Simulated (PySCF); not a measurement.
C4H11N, SMILES `CC(C)(C)N`.

Level of theory: LC-wPBE/6-31+G* (PySCF), at a geometry from GFN2-xTB. No frequency check shows the geometry to be a minimum.

Cartesian coordinates (Å):

```
C1      -1.2525   -0.7935    0.3673
C2       0.0000   -0.0040   -0.0195
C3      -0.0010    1.3560    0.6992
C4       1.2536   -0.7919    0.3674
N5      -0.0001    0.1350   -1.4726
H6      -2.1494   -0.2325    0.1133
H7      -1.2719   -1.7352   -0.1739
H8      -1.2620   -0.9971    1.4347
H9       0.8823    1.9317    0.4255
H10     -0.0006    1.2196    1.7777
H11     -0.8849    1.9306    0.4255
H12      1.2742   -1.7336   -0.1739
H13      1.2633   -0.9955    1.4347
H14      2.1498   -0.2296    0.1133
H15      0.8194    0.6492   -1.7778
H16     -0.8202    0.6481   -1.7778
```

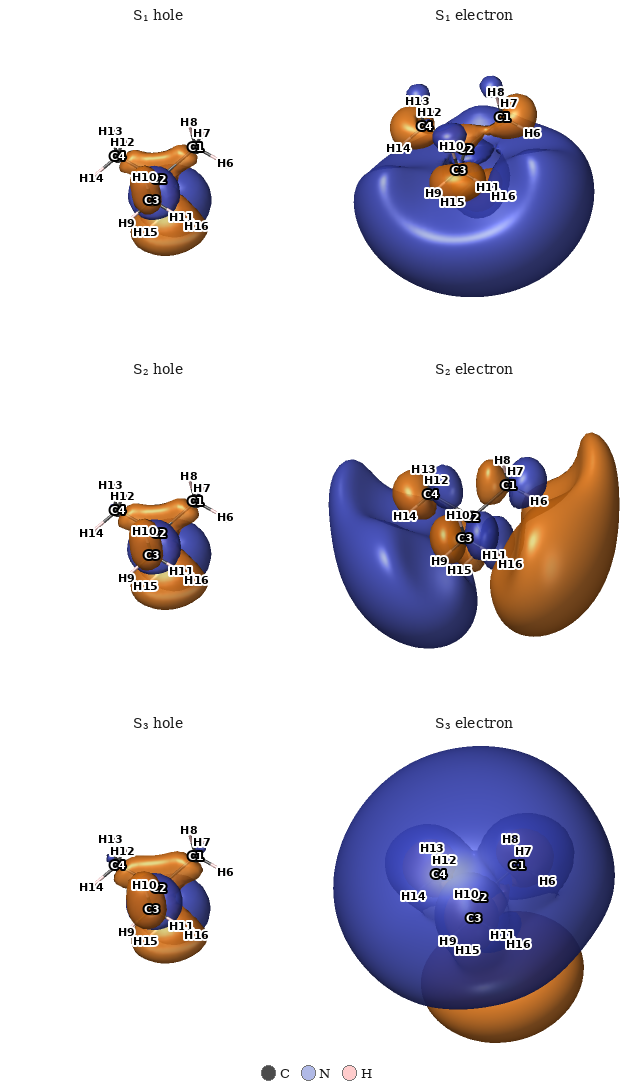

Leading natural transition orbitals (TDA singlet states).

Q: Describe these excited states.

A: By state:
- S₁: 6.60 eV (188 nm), f = 0.043, partly diffuse acceptor orbital; the leading pair carries 100 %; hole on N5 (67 %), C2 and C3 (7 % each) and H15 and H16 (5 % each), electron on N5 (23 %), H15 and H16 (19 % each) and C3 (8 %) (atom shares of so diffuse an orbital are rough); their centroids lie 1.0 Å apart.
- S₂: 7.96 eV (156 nm), f = 0.002, diffuse (Rydberg-like) orbital; the leading pair carries 99 %; hole on N5 (65 %), C2 and C3 (8 % each) and H15 and H16 (5 % each), electron on N5 (13 %), H15 and H16 (13 % each) and C1 and C4 (10 % each) (atom shares of so diffuse an orbital are rough); their centroids lie 0.6 Å apart.
- S₃: 8.29 eV (150 nm), f = 0.011, diffuse (Rydberg-like) orbital; the leading pair carries 97 %; hole on N5 (57 %) and C2 and C3 (11 % each), electron on C3 (16 %), C1 and C4 (11 % each) and N5 (9 %) (atom shares of so diffuse an orbital are rough); their centroids lie 1.5 Å apart.

The PySCF run took 3.8 min on 1 thread of Intel(R) Xeon(R) Platinum 8259CL CPU @ 2.50GHz (Skylake/Cascade Lake), on a shared host, peak memory 0.65 GiB.
